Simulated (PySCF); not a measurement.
Run report: CH₄BeOS, geometry relaxation

The run: geometry relaxation of CH₄BeOS. Method and program: PBE0-D3(BJ)/def2-SVP geometry optimisation, gas phase (PySCF 2.14.0).

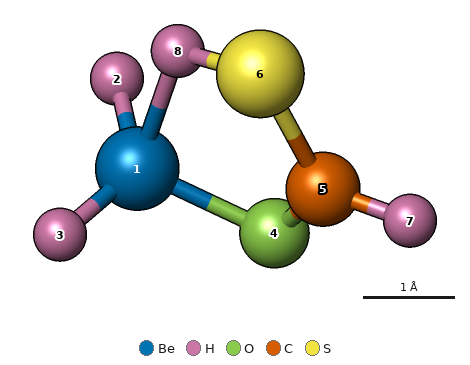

*The input geometry (ball-and-stick view, seen at a tilt; atoms are numbered from 1 in the order of the input). Sticks mark near contacts.*

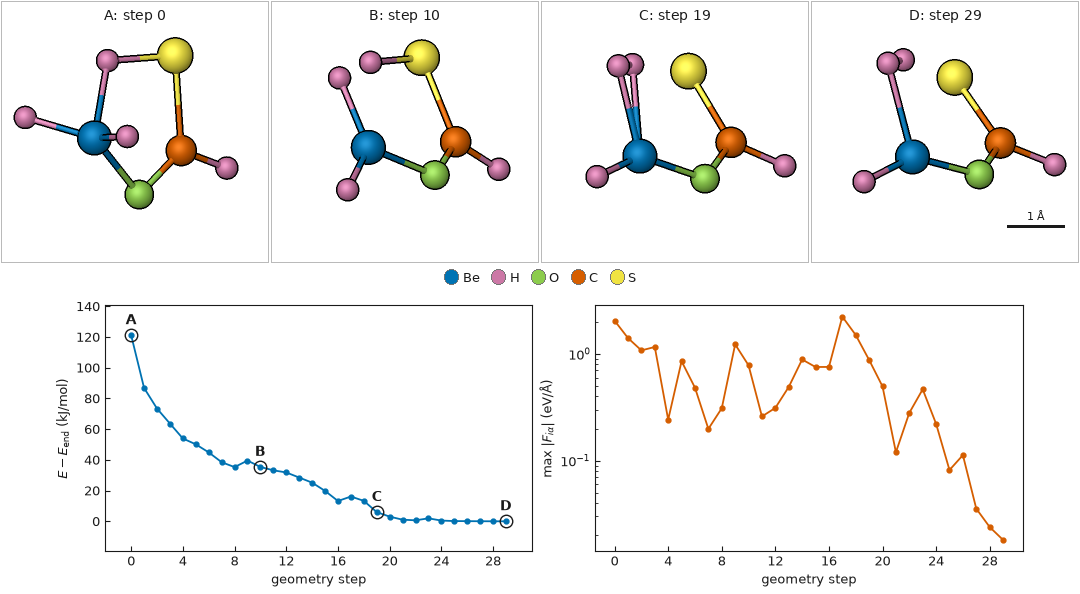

*Frames of the relaxation (ball-and-stick view, seen at a tilt) above the curves, on which the letters mark them (steps are counted from 0).*

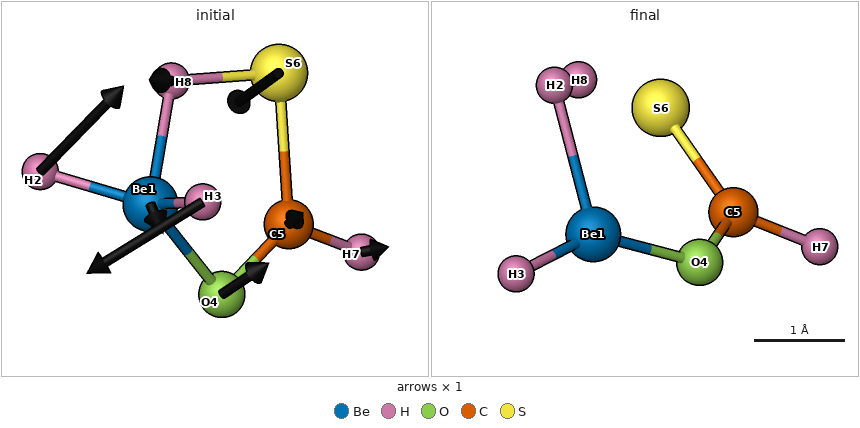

*Before (left) and after (right) the relaxation, at one scale (ball-and-stick view, seen at a tilt). The black arrows give the displacements, at true length.*

The largest move after the best rigid fit is that of H3, 1.53 Å. By element the largest moves are H 1.53 Å, S 1.44 Å, O 0.74 Å, Be 0.40 Å, C 0.30 Å. Among the contacts that change: S6–H8 1.335 → 2.415 Å, H2–H8 1.840 → 0.793 Å, Be1–H2 1.327 → 1.727 Å, Be1–H8 1.613 → 1.835 Å. New bonds form: H2–H8 (1.84 → 0.79 Å). Bonds break: Be1–H2 (1.33 → 1.73 Å), S6–H8 (1.33 → 2.41 Å). Among the angles that change: H3–Be1–O4 112.2° → 147.2°, H2–Be1–H3 129.5° → 95.7°, Be1–O4–C5 101.0° → 129.6°. After 29 geometry steps the energy has fallen by 121.1 kJ/mol. Largest force component: 2 eV/Å at the start, 0.018 eV/Å at the end. (Atoms are counted from 1 in the order of the input.)

The input that produced these results follows, with the program's output.

Input:
```
{"job": {"xc": "PBE0", "basis": "def2-SVP", "d3": "d3bj", "grid": 2, "kind": "geom"}, "charge": 0, "multiplicity": 1, "parts": [{"atoms": "0-2", "charge": 0, "multiplicity": 1}, {"atoms": "3-7", "charge": 0, "multiplicity": 1}]}
Be     1.026227    -0.078840    -0.500506
H      0.716721     1.198757    -0.679369
H      1.136478    -0.762304     0.613551
O      0.854546    -1.076744    -1.844863
C      2.005507    -1.200413    -2.187735
S      3.274876    -0.275152    -1.510763
H      2.326134    -1.923526    -2.942941
H      2.432309     0.582896    -0.931204
```

The first line tells a small driver script what to run in PySCF; the rest is the geometry in Å.

Launch command:
```bash
OMP_NUM_THREADS=1 python <driver script> task.json out
```

The program's output:
```
step   0  E = -528.10161974  max force = 0.039808
step   1  E = -528.11468896  max force = 0.027377
step   2  E = -528.11979596  max force = 0.020975
step   3  E = -528.12351992  max force = 0.022576
step   4  E = -528.12721691  max force = 0.004712
step   5  E = -528.12866463  max force = 0.016605
step   6  E = -528.13066271  max force = 0.009386
step   7  E = -528.13309809  max force = 0.003860
step   8  E = -528.13431209  max force = 0.006023
step   9  E = -528.13269764  max force = 0.023873
step  10  E = -528.13427281  max force = 0.015206
step  11  E = -528.13511380  max force = 0.005046
step  12  E = -528.13564152  max force = 0.006069
step  13  E = -528.13690505  max force = 0.009531
step  14  E = -528.13817258  max force = 0.017242
step  15  E = -528.14021507  max force = 0.014656
step  16  E = -528.14272206  max force = 0.014688
step  17  E = -528.14161058  max force = 0.043422
step  18  E = -528.14268616  max force = 0.029232
step  19  E = -528.14547194  max force = 0.017074
step  20  E = -528.14659955  max force = 0.009652
step  21  E = -528.14735703  max force = 0.002331
step  22  E = -528.14751021  max force = 0.005451
step  23  E = -528.14702071  max force = 0.009060
step  24  E = -528.14757675  max force = 0.004306
step  25  E = -528.14769502  max force = 0.001589
step  26  E = -528.14771845  max force = 0.002192
step  27  E = -528.14774011  max force = 0.000690
step  28  E = -528.14775240  max force = 0.000465
step  29  E = -528.14775902  max force = 0.000352
optimisation converged
```

Trajectory as extended XYZ (Å, eV, eV/Å), 13 of the 30 frames kept, from step=0 to step=29:
```
8
Properties=species:S:1:pos:R:3:forces:R:3 step=0 energy=-14370.37703
Be    1.0262   -0.0788   -0.5005   -2.0470  -0.3976   0.7840
H     0.7167    1.1988   -0.6794    0.3794   0.7176  -0.3093
H     1.1365   -0.7623    0.6136    0.2209  -0.4829   0.5894
O     0.8546   -1.0767   -1.8449   -1.2295   0.1097   0.4637
C     2.0055   -1.2004   -2.1877    1.4078  -0.4514  -0.9974
S     3.2749   -0.2752   -1.5108    1.7906  -0.7877  -0.5669
H     2.3261   -1.9235   -2.9429   -0.0222  -0.3250  -0.3387
H     2.4323    0.5829   -0.9312   -0.4999   1.6172   0.3752
8
Properties=species:S:1:pos:R:3:forces:R:3 step=2 energy=-14370.87163
Be    0.7987   -0.1136   -0.3589   -0.9259   0.0312   0.1302
H     0.5898    1.2042   -0.6135    0.3326   0.2642  -0.1361
H     0.8497   -0.9210    0.7172    0.1879  -0.1618   0.1782
O     0.9036   -1.0571   -1.7845    1.0786   0.3560   0.3927
C     2.0679   -1.1760   -2.1649   -0.3103  -0.5318  -0.7495
S     3.4818   -0.2802   -1.7206   -0.5018   0.3801   0.1957
H     2.2984   -1.9535   -2.9149    0.0401  -0.0908  -0.0211
H     2.7827    0.7619   -1.1438    0.0988  -0.2469   0.0098
8
Properties=species:S:1:pos:R:3:forces:R:3 step=5 energy=-14371.11296
Be    0.7358   -0.1728   -0.2978    0.0328  -0.2261   0.0389
H     1.1862    1.1119   -0.5013   -0.0342   0.2309  -0.1847
H     0.4512   -0.8911    0.8125   -0.1424  -0.0520   0.0218
O     1.0186   -1.1643   -1.6784   -0.7420   0.1317   0.6597
C     2.1197   -1.1822   -2.2044    0.8539   0.1759  -0.4172
S     3.3790   -0.0356   -1.9409    0.4977  -0.4715  -0.5361
H     2.3651   -1.9775   -2.9264    0.0047  -0.1257  -0.1186
H     2.5173    0.7762   -1.2472   -0.4704   0.3367   0.5363
8
Properties=species:S:1:pos:R:3:forces:R:3 step=7 energy=-14371.23360
Be    0.7694   -0.2142   -0.2068    0.0802  -0.1985  -0.1879
H     1.3832    1.0270   -0.4583    0.0312   0.0542   0.0476
H     0.0798   -0.7986    0.8017   -0.0246   0.0915   0.0119
O     1.1807   -1.2440   -1.4978   -0.0862  -0.1224   0.1398
C     2.1784   -1.1698   -2.2255    0.1530   0.1357  -0.1436
S     3.3344    0.0897   -2.1878    0.0679  -0.1953  -0.1158
H     2.3525   -1.9621   -2.9816   -0.0766   0.0399   0.0756
H     2.4946    0.7367   -1.2278   -0.1448   0.1948   0.1724
8
Properties=species:S:1:pos:R:3:forces:R:3 step=10 energy=-14371.26557
Be    0.8505   -0.2958   -0.1880    0.0038  -0.1695  -0.2723
H     1.6734    0.8679   -0.3358   -0.2520   0.1384   0.3815
H    -0.1718   -0.5708    0.6435    0.0128   0.0294   0.0818
O     1.3105   -1.3507   -1.3822   -0.3375  -0.1281   0.2709
C     2.1987   -1.1647   -2.2386    0.2875   0.3732  -0.0979
S     3.1835    0.2120   -2.3194    0.4644  -0.3775  -0.7819
H     2.3477   -1.9477   -3.0055    0.0064  -0.0162   0.0542
H     2.3802    0.7144   -1.1578   -0.1854   0.1502   0.3638
8
Properties=species:S:1:pos:R:3:forces:R:3 step=12 energy=-14371.30281
Be    0.8454   -0.3076   -0.2074    0.0136  -0.0568  -0.1020
H     1.6804    0.8654   -0.2573    0.0626   0.0154  -0.0466
H    -0.2092   -0.5316    0.6026    0.0128  -0.0075   0.0285
O     1.3282   -1.3611   -1.3733   -0.1897  -0.0217   0.0702
C     2.2061   -1.1639   -2.2445    0.1560   0.0632   0.0060
S     3.1713    0.2151   -2.3658    0.1206  -0.0919  -0.2752
H     2.3665   -1.9654   -2.9882   -0.0037  -0.0141   0.0070
H     2.3841    0.7138   -1.1498   -0.1722   0.1134   0.3121
8
Properties=species:S:1:pos:R:3:forces:R:3 step=14 energy=-14371.37169
Be    0.8850   -0.3501   -0.3221   -0.5058  -0.2190   0.4402
H     1.8047    0.7959   -0.1824   -0.2602   0.1691   0.3860
H    -0.1497   -0.3531    0.5468    0.0895   0.0559  -0.0683
O     1.3009   -1.4011   -1.4081    0.0214   0.1089  -0.1231
C     2.2060   -1.1599   -2.2751    0.1989  -0.0864  -0.0651
S     3.0967    0.2370   -2.3857    0.4595  -0.1178  -0.8866
H     2.4080   -1.9753   -2.9902   -0.0336  -0.0510   0.0042
H     2.2211    0.6714   -0.9669    0.0302   0.1404   0.3126
8
Properties=species:S:1:pos:R:3:forces:R:3 step=17 energy=-14371.46524
Be    0.8047   -0.3943   -0.4846   -0.1870  -0.2209   0.1362
H     1.8076    0.7683    0.0858   -1.0416   0.3156   2.2328
H    -0.0743   -0.0857    0.4773   -0.1711  -0.1104  -0.1013
O     1.2717   -1.3889   -1.5370    0.9869   0.2664  -0.6443
C     2.2754   -1.2055   -2.3910   -1.2342  -0.1638   0.8745
S     3.0388    0.2146   -2.6387    0.2520  -0.0417  -0.3364
H     2.5232   -2.1320   -2.9364    0.0892   0.0814  -0.0180
H     2.1256    0.6881   -0.5592    1.3058  -0.1268  -2.1437
8
Properties=species:S:1:pos:R:3:forces:R:3 step=19 energy=-14371.57031
Be    0.7846   -0.3711   -0.4641    0.1747  -0.4094  -0.2342
H     1.8291    0.7630    0.1474    0.2779  -0.0296  -0.8180
H    -0.1418   -0.1293    0.4715   -0.1137  -0.0469  -0.0866
O     1.2963   -1.3652   -1.5342    0.4416   0.2478  -0.0916
C     2.2832   -1.2118   -2.3874   -0.8780   0.2074   0.6428
S     3.0228    0.2190   -2.7006    0.1153  -0.1583  -0.1211
H     2.5531   -2.1543   -2.8942    0.0883   0.0838  -0.0350
H     2.1454    0.7143   -0.6223   -0.1061   0.1052   0.7437
8
Properties=species:S:1:pos:R:3:forces:R:3 step=22 energy=-14371.62578
Be    0.8035   -0.4151   -0.4487   -0.1705   0.1267   0.1377
H     1.8571    0.7631    0.1394    0.1443   0.0122  -0.1954
H    -0.2035   -0.1146    0.3778   -0.0128  -0.0112   0.0023
O     1.3459   -1.3883   -1.4612    0.2708  -0.0799  -0.2803
C     2.2589   -1.1972   -2.3706   -0.1851  -0.2088   0.2198
S     2.9286    0.2384   -2.7757    0.0483   0.1048  -0.0513
H     2.5720   -2.1337   -2.8630   -0.0059   0.0200  -0.0524
H     2.2103    0.7121   -0.5818   -0.0892   0.0363   0.2195
8
Properties=species:S:1:pos:R:3:forces:R:3 step=24 energy=-14371.62759
Be    0.8013   -0.4152   -0.4291    0.0032  -0.0879  -0.1603
H     1.8583    0.7866    0.1258   -0.0213   0.0095   0.1169
H    -0.2102   -0.1268    0.3976    0.0106  -0.0122  -0.0018
O     1.3578   -1.3874   -1.4604    0.0566   0.0043  -0.0053
C     2.2609   -1.2043   -2.3777   -0.0666   0.1053   0.2214
S     2.9299    0.2391   -2.7812   -0.0022  -0.0829  -0.0530
H     2.5734   -2.1393   -2.8746   -0.0387   0.0312  -0.0308
H     2.2015    0.7119   -0.5842    0.0584   0.0327  -0.0872
8
Properties=species:S:1:pos:R:3:forces:R:3 step=27 energy=-14371.63203
Be    0.7964   -0.4185   -0.4445   -0.0322   0.0355  -0.0013
H     1.8642    0.7846    0.1448    0.0352   0.0192  -0.0153
H    -0.2195   -0.1091    0.3673   -0.0040  -0.0102   0.0020
O     1.3725   -1.3986   -1.4425    0.0081  -0.0282  -0.0098
C     2.2621   -1.2110   -2.3681    0.0171  -0.0264  -0.0069
S     2.9206    0.2263   -2.8001   -0.0137   0.0145   0.0122
H     2.5658   -2.1447   -2.8720   -0.0031  -0.0012  -0.0066
H     2.2107    0.7357   -0.5687   -0.0073  -0.0032   0.0258
8
Properties=species:S:1:pos:R:3:forces:R:3 step=29 energy=-14371.63255
Be    0.7957   -0.4152   -0.4479    0.0008   0.0102  -0.0167
H     1.8681    0.7982    0.1509    0.0181   0.0030  -0.0088
H    -0.2228   -0.1011    0.3585   -0.0039  -0.0044   0.0001
O     1.3810   -1.4045   -1.4337   -0.0136  -0.0105   0.0046
C     2.2619   -1.2193   -2.3683    0.0093  -0.0040   0.0003
S     2.9112    0.2187   -2.8118   -0.0135   0.0078   0.0136
H     2.5626   -2.1544   -2.8716    0.0011  -0.0001   0.0017
H     2.2150    0.7423   -0.5600    0.0017  -0.0021   0.0052
```

Results in brief:

```json
{"quantity": "outcome", "value": "converged"}
{"quantity": "total energy", "value": "−528.147759 hartree"}
{"quantity": "dipole moment", "value": "1.14 D"}
{"quantity": "point group", "value": "C1"}
{"quantity": "hardware", "value": "1 CPU thread, shared host"}
{"quantity": "wall time", "value": "65 s"}
{"quantity": "peak memory", "value": "0.42 GiB"}
```

Hardware used: one thread of Intel Xeon 6975P-C. The machine was shared with other jobs.
